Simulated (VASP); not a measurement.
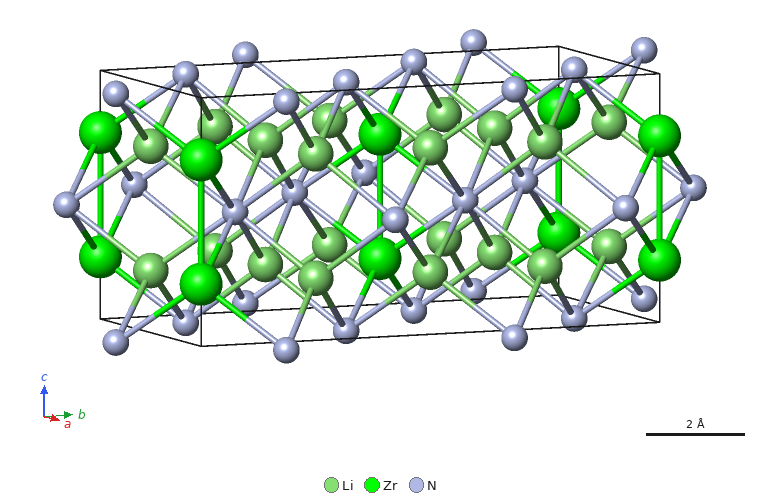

**Figure 1.** The structure as given in the input (ball-and-stick view of the cell 2 times as large as that of the calculation, set on its symmetry axes, seen slightly off an axis; bonded neighbours outside the cell are drawn too).

## Li₃ZrN₂: geometry relaxation (part 1 of 5)

The run: geometry relaxation of Li₃ZrN₂ (Ibam, 12 atoms in the cell). Method and program: Kohn-Sham DFT of a periodic cell, PBE, VASP PAW PBE potentials, recommended, no spin polarisation (VASP 6.6.1).

The structure was built on a prototype by a generator; it need not be a known phase.

## INCAR
```
SYSTEM = Li3ZrN2
PREC = Normal
ENCUT = 520
EDIFF = 1E-4
ISMEAR = 0
SIGMA = 0.15
LREAL = Auto
LASPH = .TRUE.
NELM = 60
ALGO = Fast
ISIF = 3
LWAVE = .FALSE.
LCHARG = .FALSE.
GGA = PE
IBRION = 2
NSW = 24
EDIFFG = -0.08
KPAR = 2
```

## KPOINTS
```
Automatic mesh
0
G
  4 4 4
  0 0 0
```

## POSCAR
```
Li3ZrN2
1.0
   -2.5700000000      5.1400000000      2.5700000000
    2.5700000000     -5.1400000000      2.5700000000
    2.5700000000      5.1400000000     -2.5700000000
Li Zr N
6 2 4
Direct
    0.5000000000      0.7500000000      0.7500000000
    0.0000000000      0.2500000000      0.7500000000
    0.0000000000      0.7500000000      0.2500000000
    0.5000000000      0.2500000000      0.2500000000
    0.2500000000      0.7500000000      0.5000000000
    0.7500000000      0.2500000000      0.5000000000
    0.7500000000      0.7500000000      0.0000000000
    0.2500000000      0.2500000000      0.0000000000
    0.6300000000      0.2450000000      0.8750000000
    0.1300000000      0.2550000000      0.3850000000
    0.8700000000      0.7450000000      0.6150000000
    0.3700000000      0.7550000000      0.1250000000
```

Machine: 2 threads of Intel Xeon @ 2.50GHz (Skylake/Cascade Lake), 64 GiB of memory available, shared host.

Launch command:
```bash
cat potpaw_PBE.64/Li_sv/POTCAR potpaw_PBE.64/Zr_sv/POTCAR potpaw_PBE.64/N/POTCAR > POTCAR
mpirun -np 2 vasp_std > vasp.out
```

## OSZICAR
```
N       E                     dE             d eps       ncg     rms          rms(c)
DAV:   1     0.612184793587E+03    0.61218E+03   -0.30344E+04  1368   0.175E+03
DAV:   2    -0.164534797293E+01   -0.61383E+03   -0.59127E+03  1544   0.490E+02
DAV:   3    -0.719842943594E+02   -0.70339E+02   -0.69137E+02  2008   0.132E+02
DAV:   4    -0.794161717282E+02   -0.74319E+01   -0.73864E+01  2194   0.436E+01
DAV:   5    -0.801544361960E+02   -0.73826E+00   -0.73793E+00  2136   0.102E+01    0.308E+01
RMM:   6    -0.680838478019E+02    0.12071E+02   -0.67423E+01  1591   0.264E+01    0.148E+01
RMM:   7    -0.677520740317E+02    0.33177E+00   -0.51709E+00  1841   0.129E+01    0.906E+00
RMM:   8    -0.677982811090E+02   -0.46207E-01   -0.18126E+00  1977   0.606E+00    0.164E+00
RMM:   9    -0.678499195079E+02   -0.51638E-01   -0.80564E-01  2099   0.415E+00    0.933E-01
RMM:  10    -0.678810856915E+02   -0.31166E-01   -0.38387E-01  2136   0.312E+00    0.372E-01
RMM:  11    -0.679023615391E+02   -0.21276E-01   -0.24420E-01  1896   0.272E+00    0.587E-01
RMM:  12    -0.679216725271E+02   -0.19311E-01   -0.22065E-01  1908   0.242E+00    0.227E-01
RMM:  13    -0.679337285976E+02   -0.12056E-01   -0.14978E-01  2038   0.220E+00    0.769E-02
RMM:  14    -0.679466476400E+02   -0.12919E-01   -0.15145E-01  1905   0.202E+00    0.159E-01
RMM:  15    -0.679551012739E+02   -0.84536E-02   -0.10529E-01  1962   0.190E+00    0.839E-02
RMM:  16    -0.679652061224E+02   -0.10105E-01   -0.11929E-01  1780   0.180E+00    0.166E-01
RMM:  17    -0.679717747168E+02   -0.65686E-02   -0.84226E-02  1812   0.171E+00    0.163E-01
RMM:  18    -0.679797710550E+02   -0.79963E-02   -0.97039E-02  1731   0.162E+00    0.212E-01
RMM:  19    -0.679851905918E+02   -0.54195E-02   -0.70317E-02  1638   0.155E+00    0.228E-01
RMM:  20    -0.679915893581E+02   -0.63988E-02   -0.80508E-02  1691   0.149E+00    0.251E-01
RMM:  21    -0.679961360039E+02   -0.45466E-02   -0.59492E-02  1583   0.142E+00    0.272E-01
RMM:  22    -0.680015078662E+02   -0.53719E-02   -0.67758E-02  1483   0.136E+00    0.302E-01
RMM:  23    -0.680053660903E+02   -0.38582E-02   -0.51283E-02  1534   0.131E+00    0.324E-01
RMM:  24    -0.680099118264E+02   -0.45457E-02   -0.57871E-02  1455   0.126E+00    0.355E-01
RMM:  25    -0.680131815591E+02   -0.32697E-02   -0.44554E-02  1454   0.121E+00    0.371E-01
RMM:  26    -0.680169855145E+02   -0.38040E-02   -0.49565E-02  1431   0.117E+00    0.396E-01
RMM:  27    -0.680197845924E+02   -0.27991E-02   -0.38756E-02  1409   0.113E+00    0.412E-01
RMM:  28    -0.680230302989E+02   -0.32457E-02   -0.42799E-02  1409   0.109E+00    0.436E-01
RMM:  29    -0.680254467057E+02   -0.24164E-02   -0.34088E-02  1401   0.105E+00    0.449E-01
RMM:  30    -0.680282131853E+02   -0.27665E-02   -0.37258E-02  1339   0.101E+00    0.470E-01
RMM:  31    -0.680303780354E+02   -0.21649E-02   -0.30770E-02  1367   0.977E-01    0.484E-01
RMM:  32    -0.680327565388E+02   -0.23785E-02   -0.32542E-02  1377   0.943E-01    0.504E-01
RMM:  33    -0.680345868383E+02   -0.18303E-02   -0.26717E-02  1301   0.911E-01    0.515E-01
RMM:  34    -0.680366309194E+02   -0.20441E-02   -0.28602E-02  1311   0.883E-01    0.533E-01
RMM:  35    -0.680382325676E+02   -0.16016E-02   -0.23864E-02  1342   0.854E-01    0.543E-01
RMM:  36    -0.680399933546E+02   -0.17608E-02   -0.25315E-02  1326   0.827E-01    0.559E-01
RMM:  37    -0.680414039479E+02   -0.14106E-02   -0.21404E-02  1299   0.801E-01    0.569E-01
RMM:  38    -0.680429187059E+02   -0.15148E-02   -0.22359E-02  1274   0.776E-01    0.583E-01
RMM:  39    -0.680441472768E+02   -0.12286E-02   -0.19144E-02  1297   0.752E-01    0.592E-01
RMM:  40    -0.680454697233E+02   -0.13224E-02   -0.19855E-02  1286   0.729E-01    0.607E-01
RMM:  41    -0.680465411773E+02   -0.10715E-02   -0.17130E-02  1305   0.706E-01    0.616E-01
RMM:  42    -0.680476695965E+02   -0.11284E-02   -0.17538E-02  1254   0.684E-01    0.628E-01
RMM:  43    -0.680485902126E+02   -0.92062E-03   -0.15396E-02  1243   0.664E-01    0.636E-01
RMM:  44    -0.680495410016E+02   -0.95079E-03   -0.15743E-02  1276   0.646E-01    0.645E-01
RMM:  45    -0.680503700612E+02   -0.82906E-03   -0.14023E-02  1241   0.627E-01    0.653E-01
RMM:  46    -0.680512155817E+02   -0.84552E-03   -0.14093E-02  1254   0.610E-01    0.664E-01
RMM:  47    -0.680519474698E+02   -0.73189E-03   -0.12823E-02  1260   0.593E-01    0.671E-01
RMM:  48    -0.680527134872E+02   -0.76602E-03   -0.13086E-02  1216   0.576E-01    0.681E-01
RMM:  49    -0.680533419451E+02   -0.62846E-03   -0.11584E-02  1242   0.561E-01    0.687E-01
RMM:  50    -0.680539958456E+02   -0.65390E-03   -0.11869E-02  1235   0.545E-01    0.696E-01
RMM:  51    -0.680546380237E+02   -0.64218E-03   -0.10831E-02  1208   0.531E-01    0.708E-01
RMM:  52    -0.680550374497E+02   -0.39943E-03   -0.10362E-02  1267   0.516E-01    0.707E-01
RMM:  53    -0.680551912811E+02   -0.15383E-03   -0.97564E-03  1448   0.508E-01    0.686E-01
RMM:  54    -0.680554517283E+02   -0.26045E-03   -0.94849E-03  1470   0.491E-01    0.675E-01
RMM:  55    -0.680558578688E+02   -0.40614E-03   -0.88281E-03  1168   0.471E-01    0.679E-01
RMM:  56    -0.680566390498E+02   -0.78118E-03   -0.86692E-03  1432   0.469E-01    0.717E-01
RMM:  57    -0.680570396455E+02   -0.40060E-03   -0.87571E-03  1321   0.452E-01    0.723E-01
RMM:  58    -0.680573594380E+02   -0.31979E-03   -0.78623E-03  1132   0.436E-01    0.729E-01
RMM:  59    -0.680576627307E+02   -0.30329E-03   -0.76259E-03  1167   0.427E-01    0.733E-01
RMM:  60    -0.680578354632E+02   -0.17273E-03   -0.72680E-03  1149   0.416E-01
   1 F= -.68057835E+02 E0= -.68038292E+02  d E =-.680578E+02
       N       E                     dE             d eps       ncg     rms          rms(c)
DAV:   1    -0.683697975639E+02   -0.31213E+00   -0.15524E+02  1368   0.714E+01    0.710E+00
RMM:   2    -0.685011619066E+02   -0.13136E+00   -0.26247E+00  1620   0.959E+00    0.308E+00
RMM:   3    -0.685524955602E+02   -0.51334E-01   -0.73438E-01  1914   0.502E+00    0.605E-01
RMM:   4    -0.685661027511E+02   -0.13607E-01   -0.18636E-01  2066   0.232E+00    0.332E-01
RMM:   5    -0.685715230884E+02   -0.54203E-02   -0.68330E-02  2174   0.145E+00    0.142E-01
RMM:   6    -0.685749832968E+02   -0.34602E-02   -0.40521E-02  2178   0.110E+00    0.115E-01
RMM:   7    -0.685774042985E+02   -0.24210E-02   -0.28930E-02  2038   0.908E-01    0.398E-02
RMM:   8    -0.685792458669E+02   -0.18416E-02   -0.22573E-02  1845   0.797E-01    0.572E-02
RMM:   9    -0.685807251600E+02   -0.14793E-02   -0.18868E-02  1753   0.728E-01    0.367E-02
RMM:  10    -0.685819753325E+02   -0.12502E-02   -0.16398E-02  1682   0.669E-01    0.268E-02
RMM:  11    -0.685830413757E+02   -0.10660E-02   -0.14477E-02  1585   0.622E-01    0.510E-02
RMM:  12    -0.685838463689E+02   -0.80499E-03   -0.11777E-02  1561   0.584E-01    0.352E-02
RMM:  13    -0.685846072949E+02   -0.76093E-03   -0.11242E-02  1522   0.554E-01    0.435E-02
RMM:  14    -0.685852005916E+02   -0.59330E-03   -0.94970E-03  1500   0.527E-01    0.608E-02
RMM:  15    -0.685857861955E+02   -0.58560E-03   -0.93721E-03  1398   0.501E-01    0.649E-02
RMM:  16    -0.685862176602E+02   -0.43146E-03   -0.77999E-03  1375   0.479E-01    0.663E-02
RMM:  17    -0.685866804614E+02   -0.46280E-03   -0.81018E-03  1400   0.460E-01    0.772E-02
RMM:  18    -0.685870001871E+02   -0.31973E-03   -0.66391E-03  1285   0.440E-01    0.766E-02
RMM:  19    -0.685873461491E+02   -0.34596E-03   -0.69095E-03  1241   0.423E-01    0.819E-02
RMM:  20    -0.685875458660E+02   -0.19972E-03   -0.54221E-03  1189   0.408E-01    0.720E-02
RMM:  21    -0.685878009817E+02   -0.25512E-03   -0.60053E-03  1168   0.394E-01    0.758E-02
RMM:  22    -0.685879153076E+02   -0.11433E-03   -0.46204E-03  1132   0.382E-01    0.760E-02
RMM:  23    -0.685881053515E+02   -0.19004E-03   -0.54161E-03  1159   0.371E-01    0.798E-02
RMM:  24    -0.685881424157E+02   -0.37064E-04   -0.38986E-03  1148   0.359E-01    0.799E-02
RMM:  25    -0.685882404239E+02   -0.98008E-04   -0.45676E-03  1127   0.348E-01    0.845E-02
RMM:  26    -0.685882014677E+02    0.38956E-04   -0.32176E-03  1126   0.339E-01    0.842E-02
RMM:  27    -0.685882482877E+02   -0.46820E-04   -0.41173E-03  1237   0.333E-01    0.887E-02
RMM:  28    -0.685881565814E+02    0.91706E-04   -0.28047E-03  1125   0.323E-01    0.899E-02
RMM:  29    -0.685881369018E+02    0.19680E-04   -0.36273E-03  1086   0.315E-01    0.926E-02
RMM:  30    -0.685879771689E+02    0.15973E-03   -0.23115E-03  1125   0.309E-01    0.883E-02
RMM:  31    -0.685879094890E+02    0.67680E-04   -0.33428E-03  1229   0.304E-01    0.840E-02
RMM:  32    -0.685877030930E+02    0.20640E-03   -0.20017E-03  1229   0.298E-01    0.781E-02
RMM:  33    -0.685875947866E+02    0.10831E-03   -0.30460E-03  1074   0.290E-01    0.784E-02
RMM:  34    -0.685873403967E+02    0.25439E-03   -0.16551E-03  1029   0.285E-01    0.767E-02
RMM:  35    -0.685871845135E+02    0.15588E-03   -0.27591E-03  1037   0.281E-01    0.787E-02
RMM:  36    -0.685868873430E+02    0.29717E-03   -0.14347E-03  1049   0.277E-01    0.791E-02
RMM:  37    -0.685866849637E+02    0.20238E-03   -0.25046E-03  1011   0.272E-01    0.819E-02
RMM:  38    -0.685863425675E+02    0.34240E-03   -0.12199E-03  1028   0.269E-01    0.817E-02
RMM:  39    -0.685860872393E+02    0.25533E-03   -0.22323E-03  1006   0.265E-01    0.824E-02
RMM:  40    -0.685856901830E+02    0.39706E-03   -0.93141E-04   994   0.262E-01    0.823E-02
RMM:  41    -0.685853907368E+02    0.29945E-03   -0.20726E-03  1024   0.260E-01    0.832E-02
RMM:  42    -0.685849492288E+02    0.44151E-03   -0.76970E-04   991   0.257E-01    0.833E-02
RMM:  43    -0.685846025811E+02    0.34665E-03   -0.19002E-03  1018   0.255E-01    0.853E-02
RMM:  44    -0.685841118901E+02    0.49069E-03   -0.59489E-04   987   0.252E-01    0.857E-02
RMM:  45    -0.685837173036E+02    0.39459E-03   -0.17560E-03  1012   0.250E-01    0.868E-02
RMM:  46    -0.685831758528E+02    0.54145E-03   -0.43622E-04   993   0.248E-01    0.864E-02
RMM:  47    -0.685827313526E+02    0.44450E-03   -0.16060E-03  1005   0.246E-01    0.889E-02
RMM:  48    -0.685821374355E+02    0.59392E-03   -0.30331E-04   981   0.245E-01    0.879E-02
RMM:  49    -0.685816257049E+02    0.51173E-03   -0.13601E-03   984   0.242E-01    0.878E-02
RMM:  50    -0.685809727648E+02    0.65294E-03   -0.11762E-04  1005   0.240E-01    0.885E-02
RMM:  51    -0.685804023689E+02    0.57040E-03   -0.11978E-03   976   0.238E-01    0.898E-02
RMM:  52    -0.685797021685E+02    0.70020E-03   -0.73688E-06  1290   0.242E-01    0.100E-01
RMM:  53    -0.685790609512E+02    0.64122E-03   -0.98643E-04   931   0.235E-01    0.986E-02
RMM:  54    -0.685782761727E+02    0.78478E-03    0.19028E-04  1026   0.236E-01    0.959E-02
RMM:  55    -0.685775726723E+02    0.70350E-03   -0.88699E-04   994   0.234E-01    0.954E-02
RMM:  56    -0.685767123481E+02    0.86032E-03    0.43029E-04   941   0.233E-01    0.950E-02
RMM:  57    -0.685759310519E+02    0.78130E-03   -0.76734E-04  1080   0.236E-01    0.889E-02
RMM:  58    -0.685749968062E+02    0.93425E-03    0.55670E-04  1131   0.234E-01    0.863E-02
RMM:  59    -0.685741365957E+02    0.86021E-03   -0.52996E-04  1020   0.233E-01    0.851E-02
RMM:  60    -0.685731189418E+02    0.10177E-02    0.73521E-04   984   0.232E-01
   2 F= -.68573119E+02 E0= -.68556369E+02  d E =-.515283E+00
       N       E                     dE             d eps       ncg     rms          rms(c)
DAV:   1    -0.686098754809E+02   -0.35739E-01   -0.16448E+01  1530   0.231E+01    0.256E+00
RMM:   2    -0.686225188220E+02   -0.12643E-01   -0.21549E-01  1667   0.287E+00    0.116E+00
RMM:   3    -0.686257745461E+02   -0.32557E-02   -0.58379E-02  1882   0.152E+00    0.127E-01
RMM:   4    -0.686273130966E+02   -0.15386E-02   -0.18785E-02  2044   0.779E-01    0.101E-01
RMM:   5    -0.686281159765E+02   -0.80288E-03   -0.90058E-03  1993   0.517E-01    0.605E-02
RMM:   6    -0.686286593933E+02   -0.54342E-03   -0.61271E-03  1765   0.389E-01    0.625E-02
RMM:   7    -0.686290410371E+02   -0.38164E-03   -0.44408E-03  1590   0.337E-01    0.197E-02
RMM:   8    -0.686293444296E+02   -0.30339E-03   -0.36114E-03  1464   0.297E-01    0.124E-02
RMM:   9    -0.686295913547E+02   -0.24693E-03   -0.30481E-03  1417   0.274E-01    0.197E-02
RMM:  10    -0.686297940743E+02   -0.20272E-03   -0.25655E-03  1372   0.251E-01    0.674E-03
RMM:  11    -0.686299716044E+02   -0.17753E-03   -0.22809E-03  1375   0.237E-01    0.174E-02
RMM:  12    -0.686301066026E+02   -0.13500E-03   -0.18555E-03  1233   0.222E-01    0.876E-03
RMM:  13    -0.686302412319E+02   -0.13463E-03   -0.18384E-03  1219   0.213E-01    0.125E-02
RMM:  14    -0.686303409994E+02   -0.99768E-04   -0.14655E-03  1100   0.204E-01    0.109E-02
RMM:  15    -0.686304431398E+02   -0.10214E-03   -0.14954E-03  1097   0.198E-01    0.129E-02
RMM:  16    -0.686305249482E+02   -0.81808E-04   -0.12778E-03  1056   0.192E-01    0.131E-02
RMM:  17    -0.686306118079E+02   -0.86860E-04   -0.13058E-03  1000   0.187E-01    0.148E-02
RMM:  18    -0.686306755394E+02   -0.63732E-04   -0.10748E-03   990   0.182E-01    0.156E-02
RMM:  19    -0.686307501611E+02   -0.74622E-04   -0.11771E-03   986   0.179E-01    0.171E-02
RMM:  20    -0.686308029347E+02   -0.52774E-04   -0.94974E-04   994   0.175E-01
   3 F= -.68630803E+02 E0= -.68615899E+02  d E =-.572967E+00
       N       E                     dE             d eps       ncg     rms          rms(c)
DAV:   1    -0.692030041627E+02   -0.57225E+00   -0.14433E+02  1368   0.775E+01    0.890E+00
RMM:   2    -0.687203385269E+02    0.48267E+00   -0.39181E+00  1735   0.132E+01    0.304E+00
RMM:   3    -0.688331392455E+02   -0.11280E+00   -0.33356E+00  1932   0.892E+00    0.240E+00
RMM:   4    -0.688868275702E+02   -0.53688E-01   -0.57602E-01  2029   0.463E+00    0.837E-01
RMM:   5    -0.689005423664E+02   -0.13715E-01   -0.24302E-01  2068   0.287E+00    0.857E-01
RMM:   6    -0.689056943588E+02   -0.51520E-02   -0.81231E-02  2114   0.191E+00    0.265E-01
RMM:   7    -0.689129906209E+02   -0.72963E-02   -0.85325E-02  2213   0.150E+00    0.135E-01
RMM:   8    -0.689170834582E+02   -0.40928E-02   -0.48294E-02  2111   0.128E+00    0.808E-02
RMM:   9    -0.689218932059E+02   -0.48097E-02   -0.53836E-02  1969   0.113E+00    0.137E-01
RMM:  10    -0.689242845182E+02   -0.23913E-02   -0.29865E-02  1846   0.103E+00    0.698E-02
RMM:  11    -0.689279028232E+02   -0.36183E-02   -0.40947E-02  1825   0.958E-01    0.123E-01
RMM:  12    -0.689294090098E+02   -0.15062E-02   -0.21021E-02  1843   0.900E-01    0.795E-02
RMM:  13    -0.689320185113E+02   -0.26095E-02   -0.30473E-02  1657   0.826E-01    0.877E-02
RMM:  14    -0.689334154072E+02   -0.13969E-02   -0.17873E-02  1613   0.773E-01    0.847E-02
RMM:  15    -0.689354558194E+02   -0.20404E-02   -0.24262E-02  1518   0.731E-01    0.107E-01
RMM:  16    -0.689365050761E+02   -0.10493E-02   -0.14006E-02  1539   0.696E-01    0.857E-02
RMM:  17    -0.689381410846E+02   -0.16360E-02   -0.19772E-02  1550   0.665E-01    0.890E-02
RMM:  18    -0.689389731205E+02   -0.83204E-03   -0.11414E-02  1415   0.630E-01    0.847E-02
RMM:  19    -0.689402972085E+02   -0.13241E-02   -0.16261E-02  1317   0.603E-01    0.940E-02
RMM:  20    -0.689410048285E+02   -0.70762E-03   -0.98639E-03  1318   0.578E-01    0.980E-02
RMM:  21    -0.689420984965E+02   -0.10937E-02   -0.13711E-02  1425   0.556E-01    0.986E-02
RMM:  22    -0.689426904264E+02   -0.59193E-03   -0.84900E-03  1216   0.534E-01    0.990E-02
RMM:  23    -0.689436261053E+02   -0.93568E-03   -0.11882E-02  1259   0.517E-01    0.110E-01
RMM:  24    -0.689441532750E+02   -0.52717E-03   -0.76262E-03  1241   0.499E-01    0.116E-01
RMM:  25    -0.689449468383E+02   -0.79356E-03   -0.10261E-02  1143   0.480E-01    0.118E-01
RMM:  26    -0.689454015163E+02   -0.45468E-03   -0.66959E-03  1294   0.468E-01    0.132E-01
RMM:  27    -0.689460637838E+02   -0.66227E-03   -0.87918E-03  1138   0.451E-01    0.138E-01
RMM:  28    -0.689464415188E+02   -0.37773E-03   -0.58394E-03  1126   0.436E-01    0.137E-01
RMM:  29    -0.689470029802E+02   -0.56146E-03   -0.76255E-03  1080   0.424E-01    0.144E-01
RMM:  30    -0.689473451227E+02   -0.34214E-03   -0.53599E-03  1101   0.413E-01    0.146E-01
RMM:  31    -0.689478326012E+02   -0.48748E-03   -0.67823E-03  1180   0.402E-01    0.149E-01
RMM:  32    -0.689481373093E+02   -0.30471E-03   -0.48596E-03  1087   0.389E-01    0.155E-01
RMM:  33    -0.689485567795E+02   -0.41947E-03   -0.60100E-03  1086   0.379E-01    0.158E-01
```

Time and hardware: the PBE cell relaxation behind this (12 atoms in its input) needed 16 min of wall time on 2 MPI ranks of Intel Xeon Platinum 8259CL (Skylake/Cascade Lake). The machine was shared with other jobs, which can slow a run.
